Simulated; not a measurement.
# Run report: Cf, atomic calculation

System: the neutral californium atom in the configuration [Rn] 5f10 7s2 (high spin). It sits in a hard spherical wall of radius 3.5 bohr.
Method: scalar-relativistic Kohn-Sham, LDA (Slater exchange, VWN5 correlation), spin-polarised, spherical densities, finite nucleus (the in-house radial solver).

## Input
```
Z 98
configuration [Rn] 5f10 7s2 6d0 7p0 6f0
relativity scalar-relativistic
functional lda,vwn5
spin polarised
nucleus finite rms 5.8435 fm
wall 3.5 bohr
c 137.035999084
```

Energies in input and log are in hartree, lengths in bohr (the nuclear radius in fm).

Hardware: 1 CPU thread, shared host.

## Output
```
1s      1   1.0000       -4974.92123463
2s      1   1.0000        -953.15019097
2p      1   3.0000        -773.56754924
3s      1   1.0000        -245.08417354
3p      1   3.0000        -195.95440987
3d      1   5.0000        -157.26662092
4s      1   1.0000         -64.27879956
4p      1   3.0000         -48.26527069
4d      1   5.0000         -33.55049805
4f      1   7.0000         -18.46997444
5s      1   1.0000         -14.30582873
5p      1   3.0000          -9.19492437
5d      1   5.0000          -4.21806693
5f      1   7.0000           0.24886724
6s      1   1.0000          -1.68615242
6p      1   3.0000          -0.52456742
7s      1   1.0000           0.70801086
6d      1   0.0000           0.52627562
7p      1   0.0000           1.37102034
6f      1   0.0000           1.62081836
1s      2   1.0000       -4974.92130371
2s      2   1.0000        -953.14910635
2p      2   3.0000        -773.56651425
3s      2   1.0000        -245.06644169
3p      2   3.0000        -195.93587548
3d      2   5.0000        -157.25151601
4s      2   1.0000         -64.26571412
4p      2   3.0000         -48.25311652
4d      2   5.0000         -33.53710383
4f      2   7.0000         -18.45134438
5s      2   1.0000         -14.24966133
5p      2   3.0000          -9.12551124
5d      2   5.0000          -4.13849874
5f      2   3.0000           0.32417753
6s      2   1.0000          -1.61553814
6p      2   3.0000          -0.47299094
7s      2   1.0000           0.73357456
6d      2   0.0000           0.55738546
7p      2   0.0000           1.40048424
6f      2   0.0000           1.64734881
Etot -32895.53468146902
Ekin 39758.602189603436
Encl -84328.28741368593
Eh 12189.194987060308
Exc -515.0444444468329
err 8.603304800794332e-09
it 14
```

## Orbitals

```tsv
orbital	occupation	energy (eV)	⟨r⟩ (bohr)	outer maximum (bohr)
1s down	1	−135374.5	0.01241	0.00722
1s up	1	−135374.5	0.01241	0.00722
2s up	1	−25936.5	0.05202	0.0437
2s down	1	−25936.5	0.05202	0.0437
2p up	3	−21049.8	0.04936	0.0381
2p down	3	−21049.8	0.04936	0.0381
3s up	1	−6669.1	0.1344	0.124
3s down	1	−6668.6	0.1344	0.124
3p up	3	−5332.2	0.1401	0.129
3p down	3	−5331.7	0.1401	0.129
3d up	5	−4279.4	0.1279	0.105
3d down	5	−4279.0	0.1278	0.105
4s up	1	−1749.1	0.2891	0.276
4s down	1	−1748.8	0.2892	0.276
4p up	3	−1313.4	0.3142	0.298
4p down	3	−1313.0	0.3142	0.298
4d up	5	−912.956	0.3249	0.300
4d down	5	−912.591	0.3249	0.300
4f up	7	−502.594	0.3158	0.257
4f down	7	−502.087	0.3157	0.257
5s up	1	−389.281	0.5895	0.563
5s down	1	−387.753	0.5888	0.563
5p up	3	−250.207	0.6676	0.630
5p down	3	−248.318	0.6667	0.629
5d up	5	−114.779	0.7751	0.705
5d down	5	−112.614	0.7742	0.704
6s up	1	−45.883	1.311	1.19
6s down	1	−43.961	1.318	1.19
6p up	3	−14.274	1.621	1.46
6p down	3	−12.871	1.635	1.46
5f up	7	6.772	1.166	0.877
5f down	3	8.821	1.181	0.877
6d up	0	14.321	2.005	1.98
6d down	0	15.167	2.017	2.00
7s up	1	19.266	2.205	2.43
7s down	1	19.962	2.207	2.43
7p up	0	37.307	2.181	2.61
7p down	0	38.109	2.176	2.62
6f up	0	44.105	2.154	2.48
6f down	0	44.827	2.147	2.49
```

## Slater integrals of the outer shells (hartree)

| integral | value |
| --- | --- |
| F0(7s,7s) | 0.4061 |
| F0(7s,5f) | 0.4871 |
| G3(7s,5f) | 0.0546 |
| F0(7s,6p) | 0.4515 |
| G1(7s,6p) | 0.0790 |
| F0(7s,6d) | 0.4221 |
| G2(7s,6d) | 0.1574 |
| F0(5f,5f) | 0.7799 |
| F2(5f,5f) | 0.3823 |
| F4(5f,5f) | 0.2476 |
| F6(5f,5f) | 0.1811 |
| F0(5f,6p) | 0.6224 |
| F2(5f,6p) | 0.2757 |
| G2(5f,6p) | 0.1861 |

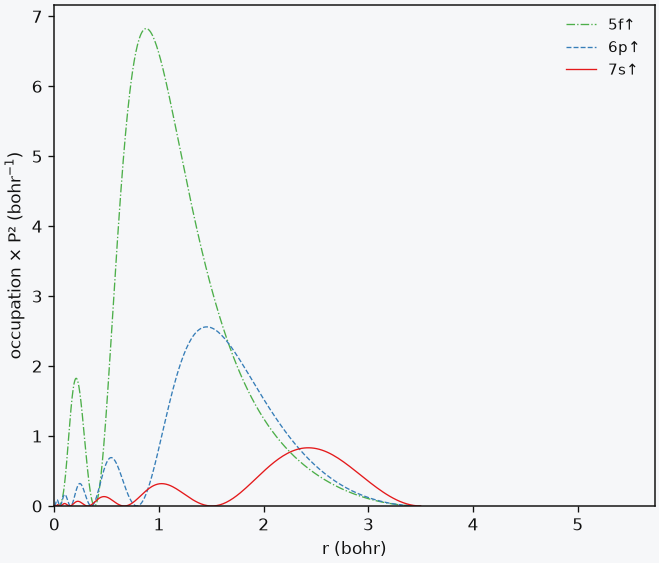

Fig. 1: The radial probability densities P² of 5f up, 6p up and 7s up, each times its occupation. 5f up: outer maximum at 0.877 bohr, ⟨r⟩ = 1.17 bohr, 1 node, eigenvalue 6.77 eV; 6p up: outer maximum at 1.46 bohr, ⟨r⟩ = 1.62 bohr, 4 nodes, eigenvalue −14.3 eV; 7s up: outer maximum at 2.43 bohr, ⟨r⟩ = 2.21 bohr, 6 nodes, eigenvalue 19.3 eV. The innermost lobes are too small to be seen at this scale.

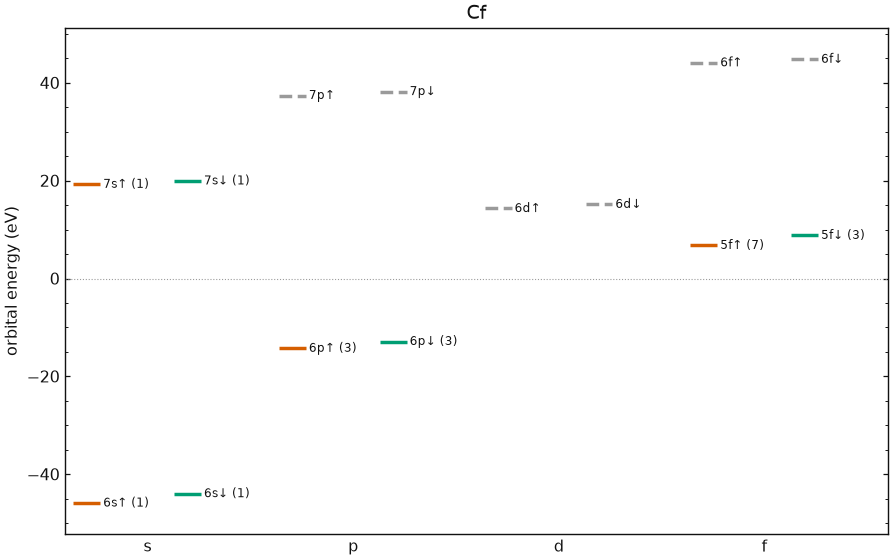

Fig. 2: The outer levels are drawn by angular momentum (occupations in brackets, up spins at the left of each column and down spins at the right, empty levels dashed). The highest occupied level is 7s down at 20.0 eV. The highest 4 occupied levels, from the top down, are 7s down (20.0 eV), 7s up (19.3 eV), 5f down (8.82 eV), 5f up (6.77 eV). The largest exchange splitting (down less up) among the shells drawn in both spins is that of 5f, 2.05 eV. The wall pushes the highest level above zero, where only the wall holds the electron in. The order isn't aufbau: the empty 6d up and 6d down levels lie under the highest occupied one.

## Results in brief

- outcome: converged
- total energy: −32895.5347 hartree
- kinetic energy: 39758.6022 hartree
- electron–nucleus energy: −84328.2874 hartree
- Hartree energy: 12189.1950 hartree
- exchange–correlation energy: −515.044444 hartree
- radius at density 0.001 e/bohr³: 3.33 bohr
- pressure on the wall: 467 GPa
- SCF iterations: 14

The run behind this needed 0.34 s (wall time) on one thread (processor not recorded).
